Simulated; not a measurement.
Molecular dynamics of GeH₃Cl (part 1 of 4)

- system: GeH₃Cl
- method: RKS PBE-D4/def2-SVP

It belongs to a series of runs on one base structure; here: dynamics from the highest image of the converged band. Figures and captions count atoms from 1; the log counts them from 0 in places.

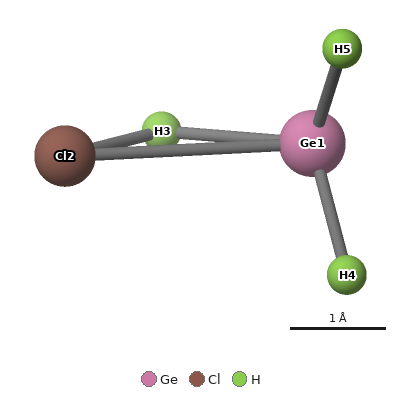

**Figure 1.** The input geometry (ball-and-stick view, seen at a tilt; atoms are numbered from 1 in the order of the input). Sticks mark near contacts.

## Results in brief

| quantity | value |
| --- | --- |
| outcome | finished |
| mean temperature over the second half | 329 K |
| trajectory | 200 steps, 100 fs |
| ensemble | nve |
| temperature in the input | 300.0 K |
| time step | 0.5 fs |
| potential energy (last step) | −69063.4035 eV |
| mean-field energy (last step) | −69063.3246 eV |
| largest force (length of the vector) (last step) | 1.059 eV/Å |
| hardware | 1 thread of Intel Xeon @ 2.50GHz (Skylake/Cascade Lake), 32 GiB of memory available, shared host |
| wall time | 3.8 min |
| peak memory | 0.13 GiB |

So short a trajectory is not equilibrated.

## Input
```yaml
crystal:
  periodic: [false, false, false]
  atoms:
    - { symbol: Ge, position_ang: [0.183339, 0.0, -0.521933] }
    - { symbol: Cl, position_ang: [1.32855, 0.0, 1.848758] }
    - { symbol: H, position_ang: [1.696117, 0.0, 0.366734] }
    - { symbol: H, position_ang: [-0.788454, 1.218608, -0.269829] }
    - { symbol: H, position_ang: [-0.788454, -1.218608, -0.269829] }
basis:
  gaussian: { orbitals: def2-SVP }
hamiltonian:
  xc: pbe
  dispersion: d4
md:
  timestep: 0.5
  n_steps: 200
  ensemble: nve
  temperature: 300.0
  initial_velocities: maxwell_boltzmann
  seed: 11717
```

Launch command:
```bash
dft run input.yaml --threads 1 --pin off --max-ram 2048MiB --backend cpu --events-out ev --progress --plain --runs-dir out
```

## Output
```
Engine: dft, x86_64-unknown-linux-gnu
Functional definition: PBE
  parameter kappa = 0.804
  parameter beta = 0.06672455060314922
  exchange = pbe_x(kappa = kappa, mu = beta*pi^2/3)
  correlation = pbe_c(beta = beta)
720 factors; their error is unknown
mean field evaluation 1: about -69062.7668 eV, gradient 2.0e1 eV
mean field evaluation 2: about -69062.8180 eV, gradient 2.2e1 eV
mean field evaluation 4: about -69063.4088 eV, gradient 2.7e0 eV
mean field evaluation 8: about -69063.4383 eV, gradient 2.1e-2 eV
mean field evaluation 16: about -69063.3909 eV, gradient 4.3e-5 eV
mean field -69063.39085118 eV, -2538.0328009331 hartree, gradient 4.3e-5 eV, S^2 0.000000; 0 other end points of the search recorded, 0 dependent functions left out
the calculation of the forces begins
reference -69063.39087963 eV, -2538.0328019788 hartree; 26, 26 occupied and 39, 39 virtual orbitals, 720 factors
md step     0: t =     0.00 fs  T =   300.0 K  F+E_penalty+E_count = -69063.46841350 eV  E_kin = 0.116334 eV  conserved = -69063.35207950 eV  (25 SCF iters)
these checks for a lower state are left out or cut short: starts, cluster_reference, orbital_swaps, neighbouring_geometries, increment
720 factors; their error is unknown
mean field -69063.38892769 eV, -2538.0327302464 hartree, gradient 7.5e-5 eV, S^2 0.000000; 0 other end points of the search recorded, 0 dependent functions left out
the calculation of the forces begins
reference -69063.38895614 eV, -2538.0327312916 hartree; 26, 26 occupied and 39, 39 virtual orbitals, 720 factors
md step     1: t =     0.50 fs  T =   295.4 K  F+E_penalty+E_count = -69063.46662904 eV  E_kin = 0.114554 eV  conserved = -69063.35207479 eV  (25 SCF iters)
[... from here on the SCF iterations and repeated set-up lines of each step are left out, up to the last step ...]
md step     2: t =     1.00 fs  T =   281.4 K  F+E_penalty+E_count = -69063.46117189 eV  E_kin = 0.109132 eV  conserved = -69063.35203981 eV  (25 SCF iters)
md step     3: t =     1.50 fs  T =   259.6 K  F+E_penalty+E_count = -69063.45262691 eV  E_kin = 0.100650 eV  conserved = -69063.35197643 eV  (25 SCF iters)
md step     4: t =     2.00 fs  T =   232.4 K  F+E_penalty+E_count = -69063.44201845 eV  E_kin = 0.090126 eV  conserved = -69063.35189227 eV  (25 SCF iters)
md step     5: t =     2.50 fs  T =   203.4 K  F+E_penalty+E_count = -69063.43068565 eV  E_kin = 0.078885 eV  conserved = -69063.35180082 eV  (25 SCF iters)
md step     6: t =     3.00 fs  T =   176.3 K  F+E_penalty+E_count = -69063.42006989 eV  E_kin = 0.068351 eV  conserved = -69063.35171938 eV  (25 SCF iters)
md step     7: t =     3.50 fs  T =   154.2 K  F+E_penalty+E_count = -69063.41145042 eV  E_kin = 0.059787 eV  conserved = -69063.35166390 eV  (25 SCF iters)
md step     8: t =     4.00 fs  T =   139.4 K  F+E_penalty+E_count = -69063.40569503 eV  E_kin = 0.054050 eV  conserved = -69063.35164547 eV  (25 SCF iters)
md step     9: t =     4.50 fs  T =   132.6 K  F+E_penalty+E_count = -69063.40309257 eV  E_kin = 0.051426 eV  conserved = -69063.35166620 eV  (25 SCF iters)
md step    10: t =     5.00 fs  T =   133.1 K  F+E_penalty+E_count = -69063.40332036 eV  E_kin = 0.051602 eV  conserved = -69063.35171874 eV  (25 SCF iters)
md step    11: t =     5.50 fs  T =   138.6 K  F+E_penalty+E_count = -69063.40555383 eV  E_kin = 0.053765 eV  conserved = -69063.35178914 eV  (25 SCF iters)
md step    12: t =     6.00 fs  T =   146.5 K  F+E_penalty+E_count = -69063.40868012 eV  E_kin = 0.056819 eV  conserved = -69063.35186093 eV  (25 SCF iters)
md step    13: t =     6.50 fs  T =   153.8 K  F+E_penalty+E_count = -69063.41155081 eV  E_kin = 0.059631 eV  conserved = -69063.35191974 eV  (25 SCF iters)
md step    14: t =     7.00 fs  T =   157.9 K  F+E_penalty+E_count = -69063.41320567 eV  E_kin = 0.061249 eV  conserved = -69063.35195649 eV  (25 SCF iters)
md step    15: t =     7.50 fs  T =   157.4 K  F+E_penalty+E_count = -69063.41302067 eV  E_kin = 0.061053 eV  conserved = -69063.35196758 eV  (25 SCF iters)
md step    16: t =     8.00 fs  T =   151.7 K  F+E_penalty+E_count = -69063.41076736 eV  E_kin = 0.058812 eV  conserved = -69063.35195495 eV  (25 SCF iters)
md step    17: t =     8.50 fs  T =   141.0 K  F+E_penalty+E_count = -69063.40659111 eV  E_kin = 0.054667 eV  conserved = -69063.35192376 eV  (25 SCF iters)
md step    18: t =     9.00 fs  T =   126.5 K  F+E_penalty+E_count = -69063.40093704 eV  E_kin = 0.049056 eV  conserved = -69063.35188142 eV  (25 SCF iters)
md step    19: t =     9.50 fs  T =   109.9 K  F+E_penalty+E_count = -69063.39444635 eV  E_kin = 0.042613 eV  conserved = -69063.35183325 eV  (25 SCF iters)
md step    20: t =    10.00 fs  T =    93.0 K  F+E_penalty+E_count = -69063.38785661 eV  E_kin = 0.036071 eV  conserved = -69063.35178580 eV  (25 SCF iters)
md step    21: t =    10.50 fs  T =    77.8 K  F+E_penalty+E_count = -69063.38190607 eV  E_kin = 0.030163 eV  conserved = -69063.35174331 eV  (25 SCF iters)
md step    22: t =    11.00 fs  T =    65.9 K  F+E_penalty+E_count = -69063.37726135 eV  E_kin = 0.025552 eV  conserved = -69063.35170918 eV  (25 SCF iters)
md step    23: t =    11.50 fs  T =    58.7 K  F+E_penalty+E_count = -69063.37446257 eV  E_kin = 0.022777 eV  conserved = -69063.35168573 eV  (25 SCF iters)
md step    24: t =    12.00 fs  T =    57.3 K  F+E_penalty+E_count = -69063.37388582 eV  E_kin = 0.022212 eV  conserved = -69063.35167391 eV  (25 SCF iters)
md step    25: t =    12.50 fs  T =    62.0 K  F+E_penalty+E_count = -69063.37572149 eV  E_kin = 0.024047 eV  conserved = -69063.35167442 eV  (22 SCF iters)
md step    26: t =    13.00 fs  T =    72.9 K  F+E_penalty+E_count = -69063.37996237 eV  E_kin = 0.028275 eV  conserved = -69063.35168740 eV  (25 SCF iters)
md step    27: t =    13.50 fs  T =    89.5 K  F+E_penalty+E_count = -69063.38640195 eV  E_kin = 0.034690 eV  conserved = -69063.35171240 eV  (25 SCF iters)
md step    28: t =    14.00 fs  T =   110.6 K  F+E_penalty+E_count = -69063.39464191 eV  E_kin = 0.042894 eV  conserved = -69063.35174820 eV  (25 SCF iters)
md step    29: t =    14.50 fs  T =   134.9 K  F+E_penalty+E_count = -69063.40411104 eV  E_kin = 0.052318 eV  conserved = -69063.35179344 eV  (25 SCF iters)
md step    30: t =    15.00 fs  T =   160.5 K  F+E_penalty+E_count = -69063.41409505 eV  E_kin = 0.062250 eV  conserved = -69063.35184512 eV  (25 SCF iters)
md step    31: t =    15.50 fs  T =   185.4 K  F+E_penalty+E_count = -69063.42378418 eV  E_kin = 0.071885 eV  conserved = -69063.35189909 eV  (25 SCF iters)
md step    32: t =    16.00 fs  T =   207.3 K  F+E_penalty+E_count = -69063.43233892 eV  E_kin = 0.080388 eV  conserved = -69063.35195049 eV  (25 SCF iters)
md step    33: t =    16.50 fs  T =   224.3 K  F+E_penalty+E_count = -69063.43897174 eV  E_kin = 0.086979 eV  conserved = -69063.35199230 eV  (25 SCF iters)
md step    34: t =    17.00 fs  T =   234.7 K  F+E_penalty+E_count = -69063.44304859 eV  E_kin = 0.091029 eV  conserved = -69063.35201951 eV  (25 SCF iters)
md step    35: t =    17.50 fs  T =   237.7 K  F+E_penalty+E_count = -69063.44418554 eV  E_kin = 0.092161 eV  conserved = -69063.35202502 eV  (25 SCF iters)
md step    36: t =    18.00 fs  T =   233.0 K  F+E_penalty+E_count = -69063.44234121 eV  E_kin = 0.090336 eV  conserved = -69063.35200546 eV  (25 SCF iters)
md step    37: t =    18.50 fs  T =   221.5 K  F+E_penalty+E_count = -69063.43786646 eV  E_kin = 0.085906 eV  conserved = -69063.35196090 eV  (25 SCF iters)
md step    38: t =    19.00 fs  T =   205.3 K  F+E_penalty+E_count = -69063.43149575 eV  E_kin = 0.079599 eV  conserved = -69063.35189696 eV  (25 SCF iters)
md step    39: t =    19.50 fs  T =   186.8 K  F+E_penalty+E_count = -69063.42425904 eV  E_kin = 0.072435 eV  conserved = -69063.35182384 eV  (25 SCF iters)
md step    40: t =    20.00 fs  T =   169.1 K  F+E_penalty+E_count = -69063.41731884 eV  E_kin = 0.065563 eV  conserved = -69063.35175534 eV  (24 SCF iters)
md step    41: t =    20.50 fs  T =   154.9 K  F+E_penalty+E_count = -69063.41175607 eV  E_kin = 0.060051 eV  conserved = -69063.35170551 eV  (25 SCF iters)
md step    42: t =    21.00 fs  T =   146.1 K  F+E_penalty+E_count = -69063.40835468 eV  E_kin = 0.056670 eV  conserved = -69063.35168471 eV  (25 SCF iters)
md step    43: t =    21.50 fs  T =   143.8 K  F+E_penalty+E_count = -69063.40744284 eV  E_kin = 0.055746 eV  conserved = -69063.35169655 eV  (24 SCF iters)
md step    44: t =    22.00 fs  T =   147.3 K  F+E_penalty+E_count = -69063.40883727 eV  E_kin = 0.057101 eV  conserved = -69063.35173651 eV  (24 SCF iters)
md step    45: t =    22.50 fs  T =   155.0 K  F+E_penalty+E_count = -69063.41190787 eV  E_kin = 0.060113 eV  conserved = -69063.35179463 eV  (25 SCF iters)
md step    46: t =    23.00 fs  T =   164.7 K  F+E_penalty+E_count = -69063.41573666 eV  E_kin = 0.063880 eV  conserved = -69063.35185701 eV  (25 SCF iters)
md step    47: t =    23.50 fs  T =   173.9 K  F+E_penalty+E_count = -69063.41932747 eV  E_kin = 0.067417 eV  conserved = -69063.35191077 eV  (25 SCF iters)
md step    48: t =    24.00 fs  T =   180.1 K  F+E_penalty+E_count = -69063.42180532 eV  E_kin = 0.069858 eV  conserved = -69063.35194697 eV  (25 SCF iters)
md step    49: t =    24.50 fs  T =   182.1 K  F+E_penalty+E_count = -69063.42256180 eV  E_kin = 0.070601 eV  conserved = -69063.35196093 eV  (25 SCF iters)
md step    50: t =    25.00 fs  T =   178.9 K  F+E_penalty+E_count = -69063.42132860 eV  E_kin = 0.069375 eV  conserved = -69063.35195316 eV  (25 SCF iters)
md step    51: t =    25.50 fs  T =   170.8 K  F+E_penalty+E_count = -69063.41817813 eV  E_kin = 0.066250 eV  conserved = -69063.35192812 eV  (25 SCF iters)
md step    52: t =    26.00 fs  T =   158.8 K  F+E_penalty+E_count = -69063.41346788 eV  E_kin = 0.061578 eV  conserved = -69063.35189007 eV  (24 SCF iters)
md step    53: t =    26.50 fs  T =   144.2 K  F+E_penalty+E_count = -69063.40776029 eV  E_kin = 0.055914 eV  conserved = -69063.35184586 eV  (24 SCF iters)
md step    54: t =    27.00 fs  T =   128.7 K  F+E_penalty+E_count = -69063.40172540 eV  E_kin = 0.049925 eV  conserved = -69063.35180073 eV  (24 SCF iters)
md step    55: t =    27.50 fs  T =   114.2 K  F+E_penalty+E_count = -69063.39605462 eV  E_kin = 0.044295 eV  conserved = -69063.35175957 eV  (24 SCF iters)
md step    56: t =    28.00 fs  T =   102.3 K  F+E_penalty+E_count = -69063.39138631 eV  E_kin = 0.039660 eV  conserved = -69063.35172594 eV  (24 SCF iters)
md step    57: t =    28.50 fs  T =    94.2 K  F+E_penalty+E_count = -69063.38824981 eV  E_kin = 0.036548 eV  conserved = -69063.35170159 eV  (24 SCF iters)
md step    58: t =    29.00 fs  T =    91.1 K  F+E_penalty+E_count = -69063.38702922 eV  E_kin = 0.035341 eV  conserved = -69063.35168792 eV  (25 SCF iters)
md step    59: t =    29.50 fs  T =    93.5 K  F+E_penalty+E_count = -69063.38794105 eV  E_kin = 0.036256 eV  conserved = -69063.35168525 eV  (25 SCF iters)
md step    60: t =    30.00 fs  T =   101.4 K  F+E_penalty+E_count = -69063.39102752 eV  E_kin = 0.039334 eV  conserved = -69063.35169401 eV  (25 SCF iters)
md step    61: t =    30.50 fs  T =   114.6 K  F+E_penalty+E_count = -69063.39615730 eV  E_kin = 0.044445 eV  conserved = -69063.35171214 eV  (25 SCF iters)
md step    62: t =    31.00 fs  T =   132.3 K  F+E_penalty+E_count = -69063.40304193 eV  E_kin = 0.051303 eV  conserved = -69063.35173900 eV  (25 SCF iters)
md step    63: t =    31.50 fs  T =   153.4 K  F+E_penalty+E_count = -69063.41125342 eV  E_kin = 0.059480 eV  conserved = -69063.35177300 eV  (25 SCF iters)
md step    64: t =    32.00 fs  T =   176.5 K  F+E_penalty+E_count = -69063.42025142 eV  E_kin = 0.068439 eV  conserved = -69063.35181219 eV  (25 SCF iters)
md step    65: t =    32.50 fs  T =   200.0 K  F+E_penalty+E_count = -69063.42941579 eV  E_kin = 0.077562 eV  conserved = -69063.35185397 eV  (25 SCF iters)
md step    66: t =    33.00 fs  T =   222.3 K  F+E_penalty+E_count = -69063.43808724 eV  E_kin = 0.086191 eV  conserved = -69063.35189591 eV  (25 SCF iters)
md step    67: t =    33.50 fs  T =   241.6 K  F+E_penalty+E_count = -69063.44561327 eV  E_kin = 0.093679 eV  conserved = -69063.35193418 eV  (25 SCF iters)
md step    68: t =    34.00 fs  T =   256.4 K  F+E_penalty+E_count = -69063.45140586 eV  E_kin = 0.099441 eV  conserved = -69063.35196507 eV  (25 SCF iters)
md step    69: t =    34.50 fs  T =   265.7 K  F+E_penalty+E_count = -69063.45500257 eV  E_kin = 0.103020 eV  conserved = -69063.35198288 eV  (25 SCF iters)
md step    70: t =    35.00 fs  T =   268.6 K  F+E_penalty+E_count = -69063.45613853 eV  E_kin = 0.104153 eV  conserved = -69063.35198601 eV  (25 SCF iters)
md step    71: t =    35.50 fs  T =   265.2 K  F+E_penalty+E_count = -69063.45479818 eV  E_kin = 0.102827 eV  conserved = -69063.35197093 eV  (25 SCF iters)
md step    72: t =    36.00 fs  T =   256.1 K  F+E_penalty+E_count = -69063.45125496 eV  E_kin = 0.099318 eV  conserved = -69063.35193744 eV  (25 SCF iters)
md step    73: t =    36.50 fs  T =   242.9 K  F+E_penalty+E_count = -69063.44606584 eV  E_kin = 0.094177 eV  conserved = -69063.35188902 eV  (25 SCF iters)
md step    74: t =    37.00 fs  T =   227.4 K  F+E_penalty+E_count = -69063.44001248 eV  E_kin = 0.088179 eV  conserved = -69063.35183319 eV  (25 SCF iters)
md step    75: t =    37.50 fs  T =   212.0 K  F+E_penalty+E_count = -69063.43398600 eV  E_kin = 0.082206 eV  conserved = -69063.35177976 eV  (25 SCF iters)
md step    76: t =    38.00 fs  T =   198.8 K  F+E_penalty+E_count = -69063.42883352 eV  E_kin = 0.077094 eV  conserved = -69063.35173905 eV  (25 SCF iters)
md step    77: t =    38.50 fs  T =   189.5 K  F+E_penalty+E_count = -69063.42519874 eV  E_kin = 0.073480 eV  conserved = -69063.35171904 eV  (25 SCF iters)
md step    78: t =    39.00 fs  T =   184.8 K  F+E_penalty+E_count = -69063.42339895 eV  E_kin = 0.071676 eV  conserved = -69063.35172309 eV  (25 SCF iters)
md step    79: t =    39.50 fs  T =   184.7 K  F+E_penalty+E_count = -69063.42337337 eV  E_kin = 0.071624 eV  conserved = -69063.35174894 eV  (25 SCF iters)
md step    80: t =    40.00 fs  T =   188.1 K  F+E_penalty+E_count = -69063.42471733 eV  E_kin = 0.072928 eV  conserved = -69063.35178942 eV  (24 SCF iters)
md step    81: t =    40.50 fs  T =   193.3 K  F+E_penalty+E_count = -69063.42679017 eV  E_kin = 0.074955 eV  conserved = -69063.35183499 eV  (24 SCF iters)
md step    82: t =    41.00 fs  T =   198.5 K  F+E_penalty+E_count = -69063.42886230 eV  E_kin = 0.076986 eV  conserved = -69063.35187626 eV  (24 SCF iters)
md step    83: t =    41.50 fs  T =   202.1 K  F+E_penalty+E_count = -69063.43026072 eV  E_kin = 0.078355 eV  conserved = -69063.35190616 eV  (24 SCF iters)
md step    84: t =    42.00 fs  T =   202.6 K  F+E_penalty+E_count = -69063.43047959 eV  E_kin = 0.078558 eV  conserved = -69063.35192130 eV  (24 SCF iters)
md step    85: t =    42.50 fs  T =   199.4 K  F+E_penalty+E_count = -69063.42923759 eV  E_kin = 0.077316 eV  conserved = -69063.35192162 eV  (24 SCF iters)
md step    86: t =    43.00 fs  T =   192.3 K  F+E_penalty+E_count = -69063.42648483 eV  E_kin = 0.074575 eV  conserved = -69063.35191022 eV  (24 SCF iters)
md step    87: t =    43.50 fs  T =   181.8 K  F+E_penalty+E_count = -69063.42236857 eV  E_kin = 0.070479 eV  conserved = -69063.35188923 eV  (24 SCF iters)
md step    88: t =    44.00 fs  T =   168.5 K  F+E_penalty+E_count = -69063.41718745 eV  E_kin = 0.065325 eV  conserved = -69063.35186284 eV  (24 SCF iters)
md step    89: t =    44.50 fs  T =   153.4 K  F+E_penalty+E_count = -69063.41133730 eV  E_kin = 0.059504 eV  conserved = -69063.35183339 eV  (24 SCF iters)
md step    90: t =    45.00 fs  T =   137.9 K  F+E_penalty+E_count = -69063.40527258 eV  E_kin = 0.053470 eV  conserved = -69063.35180261 eV  (24 SCF iters)
md step    91: t =    45.50 fs  T =   123.0 K  F+E_penalty+E_count = -69063.39947977 eV  E_kin = 0.047708 eV  conserved = -69063.35177162 eV  (24 SCF iters)
md step    92: t =    46.00 fs  T =   110.2 K  F+E_penalty+E_count = -69063.39445957 eV  E_kin = 0.042719 eV  conserved = -69063.35174058 eV  (24 SCF iters)
md step    93: t =    46.50 fs  T =   100.6 K  F+E_penalty+E_count = -69063.39071230 eV  E_kin = 0.039001 eV  conserved = -69063.35171131 eV  (24 SCF iters)
md step    94: t =    47.00 fs  T =    95.5 K  F+E_penalty+E_count = -69063.38871045 eV  E_kin = 0.037023 eV  conserved = -69063.35168702 eV  (24 SCF iters)
md step    95: t =    47.50 fs  T =    95.9 K  F+E_penalty+E_count = -69063.38885341 eV  E_kin = 0.037183 eV  conserved = -69063.35167000 eV  (24 SCF iters)
md step    96: t =    48.00 fs  T =   102.5 K  F+E_penalty+E_count = -69063.39141263 eV  E_kin = 0.039748 eV  conserved = -69063.35166504 eV  (24 SCF iters)
md step    97: t =    48.50 fs  T =   115.5 K  F+E_penalty+E_count = -69063.39646450 eV  E_kin = 0.044789 eV  conserved = -69063.35167510 eV  (25 SCF iters)
md step    98: t =    49.00 fs  T =   134.5 K  F+E_penalty+E_count = -69063.40384105 eV  E_kin = 0.052139 eV  conserved = -69063.35170244 eV  (25 SCF iters)
md step    99: t =    49.50 fs  T =   158.2 K  F+E_penalty+E_count = -69063.41310729 eV  E_kin = 0.061362 eV  conserved = -69063.35174523 eV  (25 SCF iters)
md step   100: t =    50.00 fs  T =   185.1 K  F+E_penalty+E_count = -69063.42358731 eV  E_kin = 0.071788 eV  conserved = -69063.35179890 eV  (24 SCF iters)
md step   101: t =    50.50 fs  T =   213.0 K  F+E_penalty+E_count = -69063.43443511 eV  E_kin = 0.082578 eV  conserved = -69063.35185719 eV  (25 SCF iters)
md step   102: t =    51.00 fs  T =   239.4 K  F+E_penalty+E_count = -69063.44473934 eV  E_kin = 0.092827 eV  conserved = -69063.35191222 eV  (25 SCF iters)
md step   103: t =    51.50 fs  T =   262.2 K  F+E_penalty+E_count = -69063.45364563 eV  E_kin = 0.101689 eV  conserved = -69063.35195644 eV  (25 SCF iters)
md step   104: t =    52.00 fs  T =   279.8 K  F+E_penalty+E_count = -69063.46047416 eV  E_kin = 0.108490 eV  conserved = -69063.35198412 eV  (25 SCF iters)
md step   105: t =    52.50 fs  T =   290.9 K  F+E_penalty+E_count = -69063.46481288 eV  E_kin = 0.112822 eV  conserved = -69063.35199059 eV  (25 SCF iters)
md step   106: t =    53.00 fs  T =   295.5 K  F+E_penalty+E_count = -69063.46658069 eV  E_kin = 0.114605 eV  conserved = -69063.35197580 eV  (25 SCF iters)
md step   107: t =    53.50 fs  T =   294.2 K  F+E_penalty+E_count = -69063.46604043 eV  E_kin = 0.114100 eV  conserved = -69063.35194067 eV  (25 SCF iters)
```
